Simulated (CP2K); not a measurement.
# Core excitations of thioanisole, part 3 of 3

Aim: the absorption lines of gas-phase thioanisole (C K edge), atom by atom, and how they depend on functional, basis and the core-level correction.

CP2K 2026.2; core excitations of thioanisole by linear-response TDDFT with core-valence separation.

So far. Step 4 (GW2X correction, C K edge): Against PBEh(45%) in aug-cc-pVDZ, the leading lines move by +5.92 eV (C1, to 289.92), +5.08 eV (C3, to 287.36), +5.52 eV (C4, to 287.10), +5.78 eV (C5, to 287.16) and +5.69 eV (C6, to 287.17). Step 6 (GW2X on another functional, C K edge): The closing ENERGY line (-667.258 Ha) differs from the SCF total energy (-669.317 Ha); it is printed after the GW2X step and isn't used here.

## Step 7: Another basis, C K edge

Level of this step: core excitations by linear-response TDDFT with core-valence separation, all-electron GAPW, PBEh(45%) (CP2K).

Changed: basis from aug-cc-pVDZ to aug-pc-1.

run.inp

```
&GLOBAL
  PROJECT mol
  RUN_TYPE ENERGY
  PRINT_LEVEL LOW
  PREFERRED_DIAG_LIBRARY SCALAPACK
&END GLOBAL
&FORCE_EVAL
  &DFT
    BASIS_SET_FILE_NAME EMSL_BASIS_SETS
    POTENTIAL_FILE_NAME POTENTIAL
    AUTO_BASIS RI_XAS MEDIUM
    CHARGE 0
    &MGRID
      CUTOFF 300
      REL_CUTOFF 50
      NGRIDS 5
    &END MGRID
    &QS
      METHOD GAPW
    &END QS
    &POISSON
      PERIODIC NONE
      PSOLVER WAVELET
    &END POISSON
    &SCF
      SCF_GUESS ATOMIC
      EPS_SCF 1.0E-07
      MAX_SCF 60
    &END SCF
    &XC
      &XC_FUNCTIONAL
        &HYB_GGA_XC_PBEH
          _BETA 0.45
        &END HYB_GGA_XC_PBEH
      &END XC_FUNCTIONAL
      &HF
        FRACTION 0.45
        &MEMORY
          MAX_MEMORY 6000
        &END MEMORY
      &END HF
    &END XC
    &XAS_TDP
      &DONOR_STATES
        DEFINE_EXCITED BY_INDEX
        ATOM_LIST 1 3 4 5 6
        STATE_TYPES 1s 1s 1s 1s 1s
        N_SEARCH 12
        LOCALIZE
      &END DONOR_STATES
      TAMM_DANCOFF T
      N_EXCITED 30
      GRID C 150 200
      &KERNEL
        RI_REGION 3
        &XC_FUNCTIONAL
          &HYB_GGA_XC_PBEH
            _BETA 0.45
          &END HYB_GGA_XC_PBEH
        &END XC_FUNCTIONAL
        &EXACT_EXCHANGE
          FRACTION 0.45
        &END EXACT_EXCHANGE
      &END KERNEL
    &END XAS_TDP
    &LOCALIZE
    &END LOCALIZE
  &END DFT
  &SUBSYS
    &CELL
      ABC 16 16 16
      PERIODIC NONE
    &END CELL
    &TOPOLOGY
      &CENTER_COORDINATES
      &END CENTER_COORDINATES
    &END TOPOLOGY
    &COORD
      C    -2.799745   -0.870042   -0.369558
      S    -1.999019    0.705019   -0.743372
      C    -0.325014    0.449297   -0.245566
      C     0.184733   -0.752746    0.271451
      C     1.533698   -0.841727    0.635355
      C     2.387137    0.254110    0.491691
      C     1.878829    1.453734   -0.022305
      C     0.538237    1.554372   -0.387922
      H    -3.852777   -0.737941   -0.647127
      H    -2.377911   -1.691270   -0.963188
      H    -2.743427   -1.108447    0.700448
      H    -0.457177   -1.622724    0.394716
      H     1.914724   -1.781672    1.035737
      H     3.435776    0.177313    0.776008
      H     2.530949    2.319773   -0.139246
      H     0.150988    2.492952   -0.787123
    &END COORD
    &KIND C
      BASIS_SET aug-pc-1
      POTENTIAL ALL
    &END KIND
    &KIND S
      BASIS_SET aug-pc-1
      POTENTIAL ALL
    &END KIND
    &KIND H
      BASIS_SET aug-pc-1
      POTENTIAL ALL
    &END KIND
  &END SUBSYS
&END FORCE_EVAL
```

Started as:

```sh
$ OMP_NUM_THREADS=2 cp2k.psmp -i run.inp -o run.out
```

Numbers of over 12 decimals in the logs are rounded to 6 here.

What it wrote:

```text
 [... SCF ...]
 Total energy:                                              -669.291798
 [...]
  # Start of calculations for donor state of type 1s for atom   4 of kind C
    The following localized MO(s) have been associated with the donor state(s)
    based on the overlap with the components of a minimal STO basis:
                                             Spin   MO index     overlap(sum)
                                                1          5          0.98537
[...]
Mulliken population analysis retricted to the associated MO(s) yields:
                                                  Spin  MO index     charge
                                                     1         2      0.986
    Calculations done:
    First singlet XAS excitation energy (eV):                282.053529
  !===========================================================================!
  !     End of TDDFPT driven X-rays absorption spectroscopy calculations      !
  !===========================================================================!
 ENERGY| Total FORCE_EVAL ( QS ) energy [hartree]           -669.291798
```

Elapsed: 3.7 min, on 2 threads of Arm Neoverse V1, shared host; peak memory 4.3 GiB; 6.6 min of CPU time.

Against PBEh(45%) in aug-cc-pVDZ, the leading lines move by -0.30 eV (C1, to 283.70), -0.23 eV (C3, to 282.05), -0.22 eV (C4, to 281.36), -0.21 eV (C5, to 281.17) and -0.25 eV (C6, to 281.23); the strength of C1's goes from 0.0325 to 0.0340.

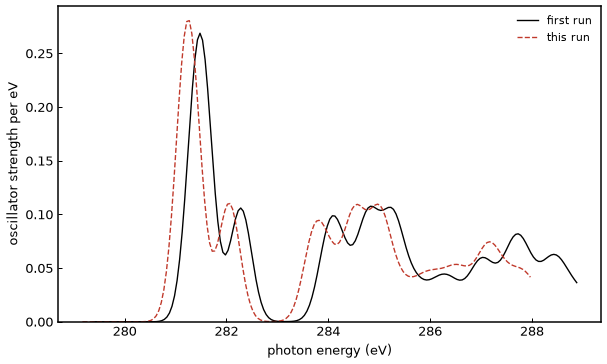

This run beside the first.

## Step 8: Another input, C K edge

In this try the input is made faulty on purpose, to show what that does.

run.inp

```
&GLOBAL
  PROJECT mol
  RUN_TYPE ENERGY
  PRINT_LEVEL LOW
  PREFERRED_DIAG_LIBRARY SCALAPACK
&END GLOBAL
&FORCE_EVAL
  &DFT
    BASIS_SET_FILE_NAME EMSL_BASIS_SETS
    POTENTIAL_FILE_NAME POTENTIAL
    AUTO_BASIS RI_XAS MEDIUM
    CHARGE 0
    &MGRID
      CUTOFF 300
      REL_CUTOFF 50
      NGRIDS 5
    &END MGRID
    &QS
      METHOD GAPW
    &END QS
    &POISSON
      PERIODIC NONE
      PSOLVER WAVELET
    &END POISSON
    &SCF
      SCF_GUESS RESTART
      EPS_SCF 1.0E-07
      MAX_SCF 60
    &END SCF
    &XC
      &XC_FUNCTIONAL
        &HYB_GGA_XC_PBEH
          _BETA 0.45
        &END HYB_GGA_XC_PBEH
      &END XC_FUNCTIONAL
      &HF
        FRACTION 0.45
        &MEMORY
          MAX_MEMORY 6000
        &END MEMORY
      &END HF
    &END XC
    &XAS_TDP
      &DONOR_STATES
        DEFINE_EXCITED BY_INDEX
        ATOM_LIST 1 3 4 5 6
        STATE_TYPES 1s 1s 1s 1s 1s
        N_SEARCH 12
      &END DONOR_STATES
      TAMM_DANCOFF T
      N_EXCITED 30
      GRID C 150 200
      &KERNEL
        RI_REGION 3
        &XC_FUNCTIONAL
          &HYB_GGA_XC_PBEH
            _BETA 0.45
          &END HYB_GGA_XC_PBEH
        &END XC_FUNCTIONAL
        &EXACT_EXCHANGE
          FRACTION 0.45
        &END EXACT_EXCHANGE
      &END KERNEL
    &END XAS_TDP
  &END DFT
  &SUBSYS
    &CELL
      ABC 16 16 16
      PERIODIC NONE
    &END CELL
    &TOPOLOGY
      &CENTER_COORDINATES
      &END CENTER_COORDINATES
    &END TOPOLOGY
    &COORD
      C    -2.799745   -0.870042   -0.369558
      S    -1.999019    0.705019   -0.743372
      C    -0.325014    0.449297   -0.245566
      C     0.184733   -0.752746    0.271451
      C     1.533698   -0.841727    0.635355
      C     2.387137    0.254110    0.491691
      C     1.878829    1.453734   -0.022305
      C     0.538237    1.554372   -0.387922
      H    -3.852777   -0.737941   -0.647127
      H    -2.377911   -1.691270   -0.963188
      H    -2.743427   -1.108447    0.700448
      H    -0.457177   -1.622724    0.394716
      H     1.914724   -1.781672    1.035737
      H     3.435776    0.177313    0.776008
      H     2.530949    2.319773   -0.139246
      H     0.150988    2.492952   -0.787123
    &END COORD
    &KIND C
      BASIS_SET aug-cc-pVDZ
      POTENTIAL ALL
    &END KIND
    &KIND S
      BASIS_SET aug-cc-pVDZ
      POTENTIAL ALL
    &END KIND
    &KIND H
      BASIS_SET aug-cc-pVDZ
      POTENTIAL ALL
    &END KIND
  &END SUBSYS
&END FORCE_EVAL
```

What it wrote:

```text
 [... SCF ...]
 Total energy:                                              -669.376147
 [...]
  # Start of calculations for donor state of type 1s for atom   4 of kind C
    The following canonical MO(s) have been associated with the donor state(s)
    based on the overlap with the components of a minimal STO basis:
                                             Spin   MO index     overlap(sum)
                                                1          5          0.75658
[...]
Mulliken population analysis retricted to the associated MO(s) yields:
                                                  Spin  MO index     charge
                                                     1         2      0.970
    Calculations done:
    First singlet XAS excitation energy (eV):                282.283913
  !===========================================================================!
  !     End of TDDFPT driven X-rays absorption spectroscopy calculations      !
  !===========================================================================!
 ENERGY| Total FORCE_EVAL ( QS ) energy [hartree]           -669.376147
```

It took 78 s on 2 threads; peak memory 4.3 GiB.

The input has a fault: the core orbitals of equivalent atoms are not localised. Against PBEh(45%) in aug-cc-pVDZ, the leading lines move by 0.00 eV (C1, to 284.00), 0.00 eV (C3, to 282.28), +2.11 eV (C4, to 283.69), +1.28 eV (C5, to 282.66) and +0.04 eV (C6, to 281.52).

The donor orbital has only 60 % of its charge on the excited atom.

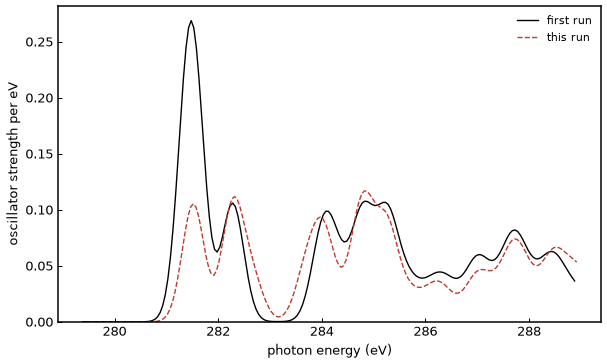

This run beside the first.

## Step 9: The C K edge level by level

```csv
level,exact exchange (%),C1 (eV),C3 (eV),C4 (eV),C5 (eV),C6 (eV)
PBE0,25,278.47*,276.71,275.91,275.78,275.83
PBEh(45%),45,284.00,282.28,281.58,281.38,281.48
PBE0 + GW2X,25,291.57*,289.07,288.69,288.84,288.77
PBEh(45%) + GW2X,45,289.92,287.36,287.10,287.16,287.17
```

Leading lines; a star marks one with a weaker line over the strength cut below it.

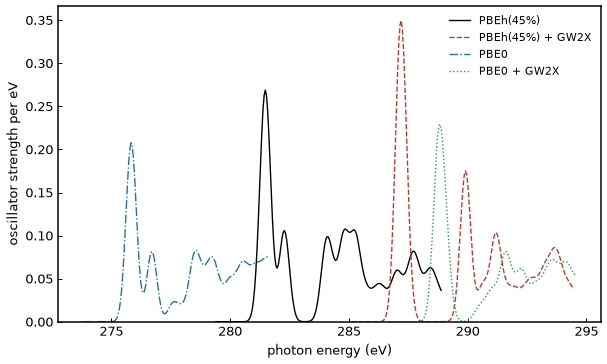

The spectrum at each level.

## Step 10: Summary of results

- C 1s ionisation energy, PBEh(45%) + GW2X: C1 292.73, C3 292.16, C4 291.70, C5 291.98 and C6 291.71 eV
- C K edge, leading lines, PBEh(45%) + GW2X: C1 289.92 eV, C3 287.36 eV, C4 287.10 eV, C5 287.16 eV and C6 287.17 eV

In words: At PBEh(45%) + GW2X the leading lines run from C4 (bonded to 2 C and H) to C1 (bonded to S and 3 H) over 2.82 eV. Lines are vertical, at one geometry, with no vibrational structure. GW2X ionisation energies and lines can be off by 1 to 2 eV either way, and a good line position may hide errors that cancel. Atoms with the same bonds but other surroundings in this conformer are left out. These values hold no scalar relativity, about 0.1 eV for C 1s. Rydberg lines, and the discretised continuum above threshold, depend on the basis and the box.

[Banner, clock and machine lines of the logs are left out without a mark of their own.]

[Logs are printed without paths, hosts, clocks, repeated set-up lines and the standing remarks that a program may print on its own settings, such as how far it seeks lower states.]

[Hosts, paths, dates, database ids (printed as entryN), source tags and the programs' standing remarks are cut or masked in the printed files.]
